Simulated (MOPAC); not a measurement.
**C2H5NO (acetamide): PM3**

What is the vertical ionisation energy of C2H5NO (acetamide) at PM3? 

The results are computed with MOPAC 23.2.5.

6 further runs of the same task are left out: 6 set aside as unsound or not needed.

## 1. The molecule

The species is C2H5NO (9 atoms), meant as a singlet with charge 0. SMILES: `CC(N)=O`. The shape was relaxed beforehand at PM3. This is one conformer, not always the lowest.

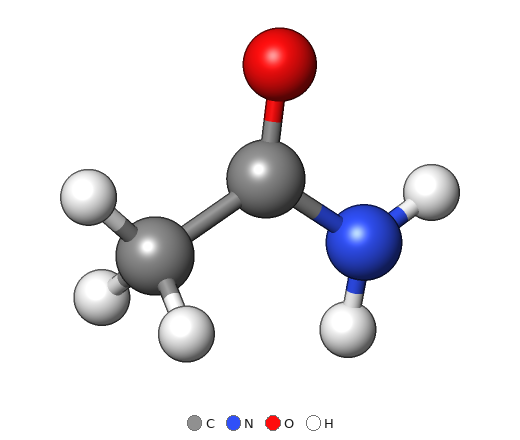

The structure, seen from a chosen angle (carbon grey, nitrogen blue, oxygen red, hydrogen white).

## 2. Vibrational wavenumbers at PM3

The input, run.mop:

```
PM3 FORCE THERMO SINGLET THREADS=1 AUX(PRECISION=6)
frequencies of C2H5NO
CC(N)=O
C     -0.486549 +1     0.846914 +1    -0.569400 +1
C      0.537927 +1    -0.195187 +1    -0.210857 +1
N      0.326590 +1    -0.957889 +1     0.949103 +1
O      1.575550 +1    -0.400487 +1    -0.828928 +1
H     -1.454281 +1     0.385352 +1    -0.806776 +1
H     -0.644508 +1     1.553145 +1     0.256684 +1
H     -0.174258 +1     1.429279 +1    -1.446399 +1
H     -0.575370 +1    -0.958782 +1     1.358473 +1
H      0.912288 +1    -1.736950 +1     1.133932 +1
```

Launch:

```console
mopac run.mop
```

run.out, cut to the lines that bear on the results:

```text
MOPAC v23.2.5
PM3 CALCULATION RESULTS
[...]
           Empirical Formula: C2 H5 N O  =     9 atoms
      MOLECULAR POINT GROUP   :   C1
[...]
 DIPOLE           X         Y         Z       TOTAL
 POINT-CHG.    -1.515     2.634     0.168     3.044
 HYBRID        -0.133     0.385     0.572     0.702
 SUM           -1.648     3.019     0.739     3.518
          GRADIENT NORM =   0.04184
[...]
          ZERO POINT ENERGY      45.813 KCAL/MOL
[...]
 FREQUENCY            65.41         C 1 -- H 5         +33.7% (898.1%)      0.0%
[...]
 FREQUENCY           378.24         N 3 -- H 8         +35.7% (105.0%)      0.2%
[...]
 FREQUENCY          3085.08         C 1 -- H 7         +60.7% ( 80.5%)     98.7%
[...]
 FREQUENCY          3178.41         C 1 -- H 7         +38.0% ( 59.4%)     97.7%
[...]
 FREQUENCY          3469.91         N 3 -- H 9         +57.2% ( 78.1%)     98.1%
[...]
 FREQUENCY          3543.97         N 3 -- H 8         +58.4% ( 74.8%)     98.8%
[...]
   TEMP. (K)   PARTITION FUNCTION   H.O.F.    ENTHALPY  HEAT CAPACITY ENTROPY
                                   KCAL/MOL   CAL/MOLE    CAL/K/MOL  CAL/K/MOL
 298.00  VIB.     0.6581D+01                  1356.9636    10.2229     8.2979
         ROT.     0.3893D+05                   888.2803     2.9808    23.9845
         INT.     0.2562D+06                  2245.2439    13.2037    32.2824
         TRA.     0.4389D+27                  1480.4672     4.9680    38.1464
         TOT.                      -49.489    3725.7111    18.1717    70.4288
 200.00  VIB.     0.3206D+01                   552.4134     6.1940     5.0774
         ROT.     0.2140D+05                   596.1613     2.9808    22.7958
[...]
           FORCE CONSTANT IN CARTESIAN COORDINATES (Millidynes/A)
    ATOM   CHEMICAL       X               Y               Z
   NUMBER   SYMBOL  FORCE CONSTANT  FORCE CONSTANT  FORCE CONSTANT
      1       C        8.298036        8.489555        7.978132
      2       C       12.361565       13.848447        3.018251
      3       N       11.410177       10.696453        0.953756
      4       O        5.648270       10.274352        0.544029
      5       H        1.221418        1.412283        4.059582
      6       H        1.243312        1.981960        3.476407
      7       H        1.301113        4.813657        0.684683
      8       H        2.707093        4.777307        0.498252
      9       H        6.726625        0.964017        0.328726
[...]
 * JOB ENDED NORMALLY *
[...]
```

Run time: 0.12 s. Hardware: 1 thread of Arm Neoverse V2, shared host.

## 3. The doublet cation: a single-point energy at PM3

The input, mol.mop:

```
PM3 DOUBLET 1SCF DISP CHARGE=1 AUX(PRECISION=6) THREADS=1


C     -0.486549 +1     0.846914 +1    -0.569400 +1
C      0.537927 +1    -0.195187 +1    -0.210857 +1
N      0.326590 +1    -0.957889 +1     0.949103 +1
O      1.575550 +1    -0.400487 +1    -0.828928 +1
H     -1.454281 +1     0.385352 +1    -0.806776 +1
H     -0.644508 +1     1.553145 +1     0.256684 +1
H     -0.174258 +1     1.429279 +1    -1.446399 +1
H     -0.575370 +1    -0.958782 +1     1.358473 +1
H      0.912288 +1    -1.736950 +1     1.133932 +1
```

Launch:

```console
mopac mol.mop
```

mol.out, cut to the lines that bear on the results:

```text
MOPAC v23.2.5
PM3 CALCULATION RESULTS
[...]
           Empirical Formula: C2 H5 N O  =     9 atoms
      MOLECULAR POINT GROUP   :   C1
[...]
     SCF FIELD WAS ACHIEVED
[...]
                              SUM =        166.06518 KCAL/MOL = FINAL HEAT OF FORMATION
          TOTAL ENERGY            =       -761.21004 EV
          ELECTRONIC ENERGY       =      -2323.73067 EV
          CORE-CORE REPULSION     =       1562.52063 EV
          COSMO AREA              =         96.22 SQUARE ANGSTROMS
          COSMO VOLUME            =         78.68 CUBIC ANGSTROMS
          IONIZATION POTENTIAL    =         17.700558 EV
          ALPHA SOMO LUMO (EV)    =        -17.931 -5.893
          BETA  SOMO LUMO (EV)    =        -17.701 -8.876
          NO. OF ALPHA ELECTRONS  =         12
          NO. OF BETA  ELECTRONS  =         11
          MOLECULAR WEIGHT        =         59.0676         POINT GROUP:  C1
[...]
              NET ATOMIC CHARGES AND DIPOLE CONTRIBUTIONS
  ATOM NO.   TYPE          CHARGE      No. of ELECS.   s-Pop       p-Pop
    1          C          -0.134853        4.1349     1.13686     2.99799
    2          C           0.090355        3.9096     1.24426     2.66538
    3          N           0.645155        4.3548     1.25046     3.10439
    4          O          -0.095815        6.0958     1.86875     4.22707
    5          H           0.097788        0.9022     0.90221
    6          H           0.098088        0.9019     0.90191
    7          H           0.125722        0.8743     0.87428
    8          H           0.084905        0.9151     0.91510
    9          H           0.088655        0.9113     0.91134
 DIPOLE           X         Y         Z       TOTAL
 POINT-CHG.    -2.416    -1.852     4.224     5.207
 HYBRID        -0.217    -0.391     0.332     0.557
 SUM           -2.633    -2.243     4.556     5.720
[...]
                    (S**2)  =    0.800843
[...]
 * JOB ENDED NORMALLY *
[...]
```

Run time: 0.04 s. Hardware: 1 thread of Arm Neoverse V2, shared host.

## 4. What came out

At PM3:

| quantity | value |
| --- | --- |
| run 2, PM3: heat of formation | -49.5 kcal/mol |
| run 2, PM3: lowest harmonic wavenumber | 65 cm⁻¹ |
| run 2, PM3: highest harmonic wavenumber | 3544 cm⁻¹ |
| run 2, PM3: zero-point energy | 191.7 kJ/mol |
| doublet cation: total energy | -27.97395 Eh |
| doublet cation: HOMO energy (over α and β) | -17.70 eV |
| doublet cation: LUMO energy (over α and β) | -8.88 eV |
| doublet cation: heat of formation | 166.1 kcal/mol |
| doublet cation: ⟨S²⟩ | 0.801 |
| vertical ionisation energy (to the doublet cation) | 9.347 eV |

**Reading.** Removing an electron at fixed nuclei costs 9.35 eV (216 kcal/mol). All 21 modes (run 2, PM3) are real, so the shape is a minimum at this level.
